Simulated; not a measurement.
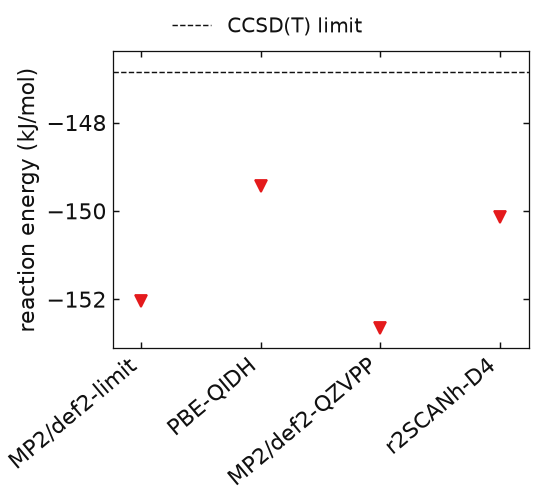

Electronic reaction energy of B₂HF₃ (FBB(F)F) + SiNH₅ (N[SiH3]) → BSiNH₄F₂ (FB(F)N[SiH3]) + BH₂F (BF) (SMILES in brackets) at several levels (functionals in def2-TZVPP unless a basis is named), isolated molecules at PBE0-D4 triple-zeta geometries, minima by their frequencies, no zero-point or thermal terms. The line is frozen-core CCSD(T) at the basis limit (MP2 extrapolated from triple and quadruple zeta, plus CCSD(T) less MP2 in a smaller set). PBE-QIDH holds a correlation term that converges slowly with the basis, so part of the distance to the limit is basis error. No dispersion term is added to PBE-QIDH. The distance of MP2/def2-QZVPP to the limit includes basis error.

Which level comes closest to the line (CCSD(T) limit), and which misses most?

Closest PBE-QIDH (−149.4 kJ/mol), against −146.8 kJ/mol; farthest MP2/def2-QZVPP (−152.6 kJ/mol).

What range do the values span, the line included?

From −152.6 kJ/mol (MP2/def2-QZVPP) to −146.8 kJ/mol (CCSD(T) limit).

Known limits of this run: one conformer of each flexible molecule.
